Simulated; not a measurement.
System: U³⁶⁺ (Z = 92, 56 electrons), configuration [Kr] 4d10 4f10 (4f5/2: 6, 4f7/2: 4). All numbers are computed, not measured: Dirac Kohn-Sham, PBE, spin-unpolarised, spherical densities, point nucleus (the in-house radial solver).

Wanted: the large and small radial components of the 4f7/2 spinor.

The spinor has κ = −4: the large component has l = 3 and 0 radial nodes, the small one has l = 4. The small component carries 0.27 % of the norm; ⟨r⟩ = 0.326 bohr and the eigenvalue is −1517 eV.

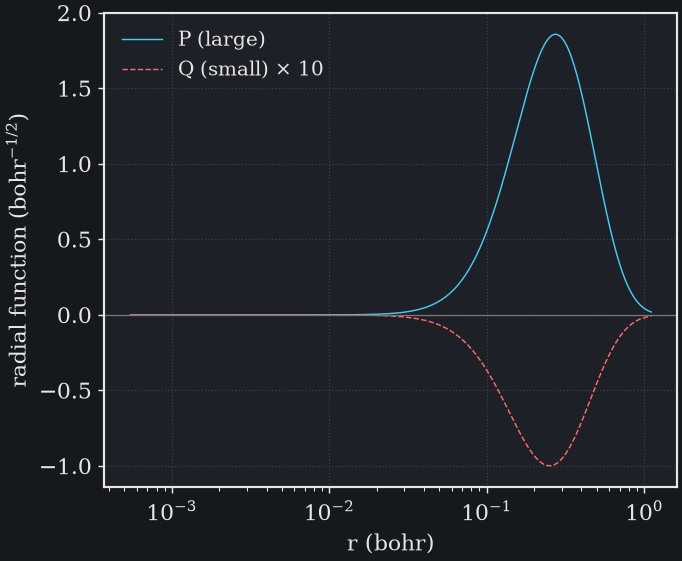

Run time: the run behind this took 0.12 s of wall time on one thread (processor not recorded).
